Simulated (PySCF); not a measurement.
# Cl₃H₃HfSSi: NMR shieldings

Wanted: NMR shieldings for Cl₃H₃HfSSi.

Computed with PySCF 2.14.0 and routines of our own; the level stands in each step. Atoms count from 0.

## Step 1: The system as given

9 atoms, charge 0, multiplicity 1; geometry from: GFN2-xTB.

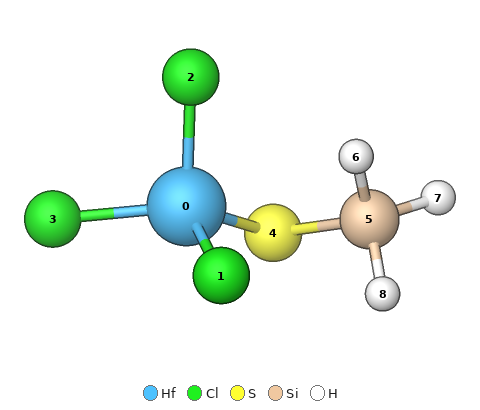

The starting geometry (hafnium blue, chlorine green, sulfur yellow, silicon light orange, hydrogen white); sticks join atoms by distance alone.

## Step 2: Optimising the geometry at PBE0-D3(BJ)/def2-SVP

Job settings and geometry (Å):

```
{"job": {"xc": "PBE0", "basis": "def2-SVP", "d3": "d3bj", "grid": 1, "maxiter": 30, "shake": 0.03, "kind": "geom"}, "charge": 0, "multiplicity": 1}
Hf    -1.451850     0.233750     0.052760
Cl    -1.268790    -1.917670     0.494020
Cl    -1.217550     1.324360     2.013260
Cl    -3.676230     0.546510    -0.197750
S      0.210500     0.958860    -1.559730
Si     1.625240    -0.144640    -0.380300
H      1.376930    -0.062960     1.071620
H      2.934900     0.515470    -0.726690
H      1.599590    -1.523120    -0.792850
```

On the command line:

```bash
OMP_NUM_THREADS=1 python heavy_run.py task.json out
```

The driver reads the jobs from task.json and runs them one after another.

Output:

```text
step   0  E = -2117.03651638  max force = 0.053546
step   1  E = -2117.05334812  max force = 0.010545
step   2  E = -2117.05629913  max force = 0.009103
step   3  E = -2117.05823260  max force = 0.003445
step   4  E = -2117.05847092  max force = 0.001889
step   5  E = -2117.05866463  max force = 0.001032
step   6  E = -2117.05870692  max force = 0.000717
step   7  E = -2117.05875423  max force = 0.000936
step   8  E = -2117.05876930  max force = 0.000646
step   9  E = -2117.05877593  max force = 0.000848
step  10  E = -2117.05878576  max force = 0.000681
step  11  E = -2117.05880866  max force = 0.000957
step  12  E = -2117.05884047  max force = 0.001093
step  13  E = -2117.05889998  max force = 0.001017
step  14  E = -2117.05897199  max force = 0.000738
step  15  E = -2117.05903461  max force = 0.000456
step  16  E = -2117.05908322  max force = 0.000365
step  17  E = -2117.05915439  max force = 0.000847
step  18  E = -2117.05935948  max force = 0.002506
step  19  E = -2117.05941186  max force = 0.004549
step  20  E = -2117.05959761  max force = 0.002594
step  21  E = -2117.05966815  max force = 0.001537
step  22  E = -2117.05988848  max force = 0.001440
step  23  E = -2117.05974590  max force = 0.001873
step  24  E = -2117.06005905  max force = 0.001185
step  25  E = -2117.06010188  max force = 0.001448
step  26  E = -2117.06002656  max force = 0.001296
step  27  E = -2117.06002584  max force = 0.001017
step  28  E = -2117.06006727  max force = 0.000539
step  29  E = -2117.06009089  max force = 0.000545
step  30  E = -2117.06009811  max force = 0.000270
optimisation converged
```

Wall time 6.6 min (1 thread of Arm Neoverse V1, shared host); peak memory 0.54 GiB.

The steps of the relaxation: (the energy doesn't fall at every step)

```csv
step,energy from step 0 (eV),largest force component (eV/Å)
0,0.0000,2.7534
1,-0.4580,0.5422
2,-0.5383,0.4681
3,-0.5909,0.1771
4,-0.5974,0.0971
5,-0.6027,0.0531
6,-0.6038,0.0369
7,-0.6051,0.0481
8,-0.6055,0.0332
9,-0.6057,0.0436
10,-0.6060,0.0350
11,-0.6066,0.0492
12,-0.6075,0.0562
13,-0.6091,0.0523
14,-0.6110,0.0379
15,-0.6128,0.0234
16,-0.6141,0.0188
17,-0.6160,0.0436
18,-0.6216,0.1289
19,-0.6230,0.2339
20,-0.6281,0.1334
21,-0.6300,0.0790
22,-0.6360,0.0740
23,-0.6321,0.0963
24,-0.6406,0.0609
25,-0.6418,0.0745
26,-0.6397,0.0666
27,-0.6397,0.0523
28,-0.6409,0.0277
29,-0.6415,0.0280
30,-0.6417,0.0139
```

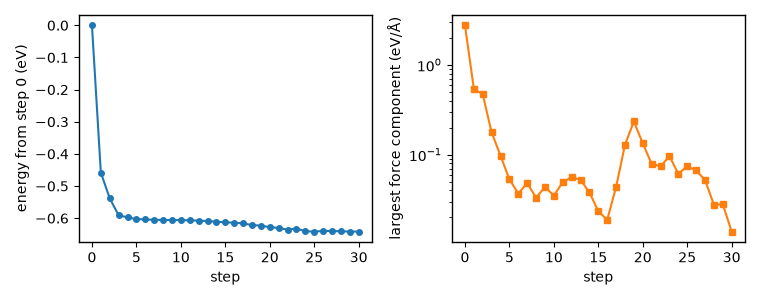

Energy and largest force along the relaxation.

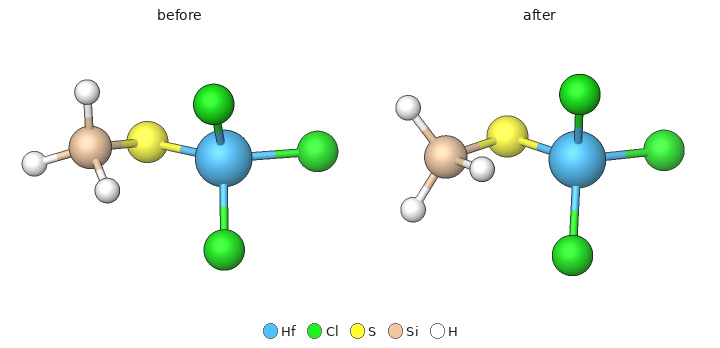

Before and after, at one scale.

Close pairs (by a distance rule), those that changed most:

```csv
bond,before (Å),after (Å),change (Å)
Hf0–H6,3.021,2.456,-0.565
Hf0–Cl1,2.204,2.343,+0.139
Hf0–Cl2,2.256,2.337,+0.082
Hf0–Cl3,2.260,2.322,+0.062
Si5–H8,1.439,1.486,+0.046
Hf0–Si5,3.130,3.087,-0.044
Si5–H6,1.475,1.517,+0.042
Si5–H7,1.507,1.486,-0.021
```

The next job starts from the end point, and lists it.

```csv
at the end point,value
point group (found at 0.08 Å tolerance),C1
"rotational constants (GHz, main isotopes)","0.949, 0.653, 0.640"
dipole moment (D),2.55
```

## Step 3: NMR shieldings: PBE0/pcSseg-1 Hf:us-x2c-TZVPall-2c, spin–orbit

Job settings and geometry (Å):

```
{"job": {"kind": "hnmr", "xc": "PBE0", "basis": {"default": "pcSseg-1", "Hf": "us-x2c-TZVPall-2c"}, "rel": "so"}, "charge": 0, "multiplicity": 1}
Hf    -1.396898     0.044806     0.136765
Cl    -1.528679    -2.276789     0.426280
Cl    -1.028079     1.248926     2.105592
Cl    -3.482713     0.730642    -0.619440
S      0.098320     0.738043    -1.649579
Si     1.646909     0.010250    -0.373667
H      0.885832    -0.570551     0.802839
H      2.516934     1.098855     0.142924
H      2.421115    -1.093622    -0.997374
```

Method: PBE0/pcSseg-1 Hf:us-x2c-TZVPall-2c GIAO NMR shielding, X2C with spin-orbit coupling, screened-nuclear two-electron part, Gaussian nuclei, gas phase.

Output:

```text
spin-free SCF
coarse grid: 47936 points
cycle   1  E = -17153.2212112709  dE = -2.030e-01  |g| = 9.976e-01  |ddm| = 4.463e+00
cycle   2  E = -17152.2263788206  dE =  9.948e-01  |g| = 2.416e+00  |ddm| = 2.643e+00
cycle   3  E = -17153.3580777812  dE = -1.132e+00  |g| = 2.118e-01  |ddm| = 2.117e+00
cycle   4  E = -17153.3659997414  dE = -7.922e-03  |g| = 1.434e-01  |ddm| = 4.836e-01
cycle   5  E = -17153.3720021401  dE = -6.002e-03  |g| = 1.817e-02  |ddm| = 1.847e-01
cycle   6  E = -17153.3720870612  dE = -8.492e-05  |g| = 4.667e-03  |ddm| = 2.559e-02
cycle   7  E = -17153.3720922771  dE = -5.216e-06  |g| = 1.465e-03  |ddm| = 6.956e-03
final grid: 90400 points
cycle   8  E = -17153.3583217674  dE = -9.202e-06  |g| = 2.161e-03  |ddm| = 4.433e-03
cycle   9  E = -17153.3583200610  dE =  1.706e-06  |g| = 3.451e-03  |ddm| = 6.069e-03
cycle  10  E = -17153.3583228997  dE = -2.839e-06  |g| = 4.708e-04  |ddm| = 3.772e-03
cycle  11  E = -17153.3583229518  dE = -5.209e-08  |g| = 1.292e-04  |ddm| = 6.605e-04
cycle  12  E = -17153.3583229557  dE = -3.874e-09  |g| = 3.629e-05  |ddm| = 1.677e-04
converged SCF energy = -17153.3583229557
two-component SCF
cycle   1  E = -17147.1844864172  dE = -1.715e+04  |FDS-SDF| = 2.834e+02
cycle   2  E = -17163.1743094056  dE = -1.599e+01  |FDS-SDF| = 1.219e+00
cycle   3  E = -17163.1771300903  dE = -2.821e-03  |FDS-SDF| = 5.491e-02
cycle   4  E = -17163.1771497098  dE = -1.962e-05  |FDS-SDF| = 3.234e-02
cycle   5  E = -17163.1771846006  dE = -3.489e-05  |FDS-SDF| = 1.124e-02
cycle   6  E = -17163.1772010367  dE = -1.644e-05  |FDS-SDF| = 2.944e-03
cycle   7  E = -17163.1772036156  dE = -2.579e-06  |FDS-SDF| = 5.864e-04
cycle   8  E = -17163.1772038714  dE = -2.558e-07  |FDS-SDF| = 1.454e-04
cycle   9  E = -17163.1772038859  dE = -1.449e-08  |FDS-SDF| = 6.414e-05
converged, E = -17163.1772038859

Field gradients (au) and densities at the nuclei (bohr^-3)
atom        Vxx        Vyy        Vzz        centre      nuclear mean
  0 Hf    -0.1441    -0.6882     0.8323    1178391.835    1119026.081
  1 Cl    -0.2827    -0.4164     0.6991       2817.116       2817.064
  2 Cl    -0.2702    -0.4339     0.7041       2817.119       2817.067
  3 Cl    -0.2360    -0.3791     0.6150       2817.142       2817.090
  4 S     -0.3510    -0.8140     1.1650       2352.249       2352.212
  5 Si    -0.0100    -0.4157     0.4256       1576.170       1576.151
  6 H     -0.0419    -0.0782     0.1201          0.358          0.358
  7 H     -0.0703    -0.0711     0.1414          0.354          0.354
  8 H     -0.0705    -0.0713     0.1418          0.354          0.354
without picture change
  0 Hf                           0.8821                   3015090.881

Core orbital energies (eV)
atom   shell        mean    spread
  0 Hf 1s       -65216.294   0.000
  0 Hf 2s       -11187.850   0.000
  0 Hf 3s        -2565.800   0.000
  0 Hf 4s         -525.800   0.000
  0 Hf 5s          -72.508   0.000
  0 Hf 2p1/2    -10679.560   0.000
  0 Hf 2p3/2     -9490.854   0.002
  0 Hf 3p1/2     -2340.871   0.000
  0 Hf 3p3/2     -2084.524   0.004
  0 Hf 4p1/2      -433.289   0.000
  0 Hf 4p3/2      -374.462   0.013
  0 Hf 5p1/2       -45.616   0.000
  0 Hf 5p3/2       -37.829   0.068
  0 Hf 3d3/2     -1705.296   0.003
  0 Hf 3d5/2     -1649.722   0.004
  0 Hf 4d3/2      -222.391   0.013
  0 Hf 4d5/2      -211.505   0.018
  0 Hf 4f5/2       -22.607   0.030
  0 Hf 4f7/2       -20.894   0.039
  1 Cl 1s        -2777.704   0.000
  1 Cl 2s         -261.415   0.000
  1 Cl 3s          -23.286   0.000
  1 Cl 2p1/2      -199.252   0.000
  1 Cl 2p3/2      -197.574   0.043
  2 Cl 1s        -2777.727   0.000
  2 Cl 2s         -261.441   0.000
  2 Cl 3s          -23.327   0.000
  2 Cl 2p1/2      -199.277   0.000
  2 Cl 2p3/2      -197.599   0.043
  3 Cl 1s        -2777.755   0.000
  3 Cl 2s         -261.469   0.000
  3 Cl 3s          -23.355   0.000
  3 Cl 2p1/2      -199.305   0.000
  3 Cl 2p3/2      -197.628   0.041
  4 S  1s        -2430.725   0.000
  4 S  2s         -219.643   0.000
  4 S  3s          -20.856   0.000
  4 S  2p1/2      -163.112   0.000
  4 S  2p3/2      -161.860   0.071
  5 Si 1s        -1808.937   0.000
  5 Si 2s         -147.360   0.000
  5 Si 3s          -18.010   0.000
  5 Si 2p1/2      -101.860   0.000
  5 Si 2p3/2      -101.217   0.046

vertical triplet (scalar unrestricted SCF): 4.636 eV

Shielding tensors (ppm)
atom      isotropic    diamagn.    paramagn.     s11        s22        s33       span
  0 Hf     6345.96     7518.44    -1172.48    5616.98    6608.96    6811.93    1194.94
  1 Cl      440.68     1124.53     -683.86     173.68     258.42     889.93     716.25
  2 Cl      428.23     1124.72     -696.48     161.99     247.50     875.21     713.21
  3 Cl      388.11     1124.25     -736.14      47.39     124.52     992.43     945.05
  4 S       424.56     1038.46     -613.90     -58.90     503.87     828.72     887.61
  5 Si      410.65      864.69     -454.05     349.39     422.80     459.76     110.37
  6 H        26.31       31.23       -4.92      24.28      26.17      28.47       4.19
  7 H        26.54       27.92       -1.38      22.74      24.05      32.81      10.07
  8 H        26.60       27.82       -1.22      22.77      24.20      32.83      10.06
```

Wall time 11 min (1 thread of Arm Neoverse V1, shared host); peak memory 2 GiB.

In short:

```csv
quantity,value
energy from spin-orbit coupling,-9.8189 Eh
```

## Step 4: NMR shieldings: PBE0/pcSseg-1 Hf:us-x2c-TZVPall-2c, spin-free

The job, as its differences from that of step 3:

```diff
@@ -1,2 +1,2 @@
-{"job": {"kind": "hnmr", "xc": "PBE0", "basis": {"default": "pcSseg-1", "Hf": "us-x2c-TZVPall-2c"}, "rel": "so"}, "charge": 0, "multiplicity": 1}
+{"job": {"kind": "hnmr", "xc": "PBE0", "basis": {"default": "pcSseg-1", "Hf": "us-x2c-TZVPall-2c"}, "rel": "sf"}, "charge": 0, "multiplicity": 1}
 Hf    -1.396898     0.044806     0.136765
```

Level: PBE0/pcSseg-1 Hf:us-x2c-TZVPall-2c GIAO NMR shielding, spin-free X2C, Gaussian nuclei, gas phase.

Output:

```text
spin-free SCF
coarse grid: 47936 points
cycle   1  E = -17153.2212112709  dE = -2.030e-01  |g| = 9.976e-01  |ddm| = 4.463e+00
cycle   2  E = -17152.2263788206  dE =  9.948e-01  |g| = 2.416e+00  |ddm| = 2.643e+00
cycle   3  E = -17153.3580777812  dE = -1.132e+00  |g| = 2.118e-01  |ddm| = 2.117e+00
cycle   4  E = -17153.3659997414  dE = -7.922e-03  |g| = 1.434e-01  |ddm| = 4.836e-01
cycle   5  E = -17153.3720021401  dE = -6.002e-03  |g| = 1.817e-02  |ddm| = 1.847e-01
cycle   6  E = -17153.3720870612  dE = -8.492e-05  |g| = 4.667e-03  |ddm| = 2.559e-02
cycle   7  E = -17153.3720922771  dE = -5.216e-06  |g| = 1.465e-03  |ddm| = 6.956e-03
final grid: 90400 points
cycle   8  E = -17153.3583217674  dE = -9.202e-06  |g| = 2.161e-03  |ddm| = 4.433e-03
cycle   9  E = -17153.3583200610  dE =  1.706e-06  |g| = 3.451e-03  |ddm| = 6.069e-03
cycle  10  E = -17153.3583228997  dE = -2.839e-06  |g| = 4.708e-04  |ddm| = 3.772e-03
cycle  11  E = -17153.3583229518  dE = -5.209e-08  |g| = 1.292e-04  |ddm| = 6.605e-04
cycle  12  E = -17153.3583229557  dE = -3.874e-09  |g| = 3.629e-05  |ddm| = 1.677e-04
converged SCF energy = -17153.3583229557
check of the scalar solution
cycle   1  E = -17153.3583229554  dE = -1.715e+04  |FDS-SDF| = 1.066e+01
cycle   2  E = -17153.3597310935  dE = -1.408e-03  |FDS-SDF| = 9.625e-03
cycle   3  E = -17153.3597310947  dE = -1.175e-09  |FDS-SDF| = 4.217e-05
converged, E = -17153.3597310947

Field gradients (au) and densities at the nuclei (bohr^-3)
atom        Vxx        Vyy        Vzz        centre      nuclear mean
  0 Hf    -0.1403    -0.6701     0.8103    1173346.693    1114048.461
  1 Cl    -0.2766    -0.4108     0.6874       2817.130       2817.079
  2 Cl    -0.2641    -0.4284     0.6925       2817.133       2817.081
  3 Cl    -0.2302    -0.3735     0.6037       2817.156       2817.104
  4 S     -0.3603    -0.8095     1.1698       2352.258       2352.220
  5 Si    -0.0096    -0.4159     0.4255       1576.173       1576.154
  6 H     -0.0418    -0.0783     0.1201          0.358          0.358
  7 H     -0.0703    -0.0711     0.1414          0.354          0.354
  8 H     -0.0705    -0.0713     0.1418          0.354          0.354
without picture change
  0 Hf                           0.8924                   3015464.115

Core orbital energies (eV)
atom   shell        mean    spread
  0 Hf 1s       -65227.486   0.000
  0 Hf 2s       -11190.466   0.000
  0 Hf 3s        -2566.613   0.000
  0 Hf 4s         -526.023   0.000
  0 Hf 5s          -72.547   0.000
  0 Hf 2p        -9854.876   0.003
  0 Hf 3p        -2163.674   0.006
  0 Hf 4p         -392.568   0.019
  0 Hf 5p          -40.196   0.109
  0 Hf 3d        -1672.241   0.005
  0 Hf 4d         -215.912   0.020
  0 Hf 4f          -21.692   0.054
  1 Cl 1s        -2777.698   0.000
  1 Cl 2s         -261.411   0.000
  1 Cl 3s          -23.286   0.000
  1 Cl 2p         -198.129   0.070
  2 Cl 1s        -2777.722   0.000
  2 Cl 2s         -261.437   0.000
  2 Cl 3s          -23.326   0.000
  2 Cl 2p         -198.154   0.070
  3 Cl 1s        -2777.750   0.000
  3 Cl 2s         -261.466   0.000
  3 Cl 3s          -23.355   0.000
  3 Cl 2p         -198.183   0.067
  4 S  1s        -2430.721   0.000
  4 S  2s         -219.640   0.000
  4 S  3s          -20.856   0.000
  4 S  2p         -162.274   0.121
  5 Si 1s        -1808.938   0.000
  5 Si 2s         -147.361   0.000
  5 Si 3s          -18.012   0.000
  5 Si 2p         -101.432   0.079

Shielding tensors (ppm)
atom      isotropic    diamagn.    paramagn.     s11        s22        s33       span
  0 Hf     3209.34     8564.23    -5354.89    2537.17    3456.39    3634.47    1097.31
  1 Cl      457.71     1142.20     -684.49     195.03     280.72     897.38     702.35
  2 Cl      444.73     1142.37     -697.64     183.01     268.78     882.40     699.39
  3 Cl      407.12     1141.94     -734.82      69.10     149.40    1002.87     933.78
  4 S       440.29     1053.46     -613.17     -41.17     529.31     832.73     873.90
  5 Si      415.90      874.75     -458.85     348.42     429.01     470.26     121.84
  6 H        26.11       31.30       -5.19      24.44      25.33      28.57       4.13
  7 H        26.45       27.93       -1.47      22.57      24.11      32.68      10.10
  8 H        26.42       27.83       -1.40      22.53      24.03      32.70      10.17
```

Wall time 2.7 min (1 thread of Arm Neoverse V1, shared host); peak memory 1.5 GiB.

## Step 5: Shieldings side by side

```csv
run,Hf0,Cl3,Cl1,Cl2,S4,Si5,H6,time
"step 3, PBE0/pcSseg-1 Hf:us-x2c-TZVPall-2c, spin–orbit",6346.0,388.1,440.7,428.2,424.6,410.6,26.3,11 min
"step 4, PBE0/pcSseg-1 Hf:us-x2c-TZVPall-2c, spin-free",3209.3,407.1,457.7,444.7,440.3,415.9,26.1,2.7 min
```

## Step 6: What came out

| quantity | value |
| --- | --- |
| point group | C1 |
| rotational constants (main isotopes) | 0.95, 0.65, 0.64 GHz |
| energy from spin-orbit coupling (step 3, PBE0/pcSseg-1 Hf:us-x2c-TZVPall-2c, spin–orbit) | -9.8189 Eh |
| shieldings (step 3, PBE0/pcSseg-1 Hf:us-x2c-TZVPall-2c, spin–orbit) | Cl1 440.7, Cl2 428.2, Cl3 388.1, S4 424.6, Si5 410.6 ppm |
| shieldings (step 4, PBE0/pcSseg-1 Hf:us-x2c-TZVPall-2c, spin-free) | Cl1 457.7, Cl2 444.7, Cl3 407.1, S4 440.3, Si5 415.9 ppm |

**Reading.** The start was shaken at random, so part of the energy gained undoes that. The optimisation took 30 steps and gained 0.642 eV; among the close pairs (by a distance rule), Hf0–H6 changed most, from 3.021 to 2.456 Å. A contracted two-component basis is stiff near heavy nuclei, so the absolute shieldings of the heavy atoms from it are rough. In step 3, Hf0 has the widest tensor, 1195 ppm. Hf0 moves most between the runs, by 3137 ppm; the labels say what changes from run to run.
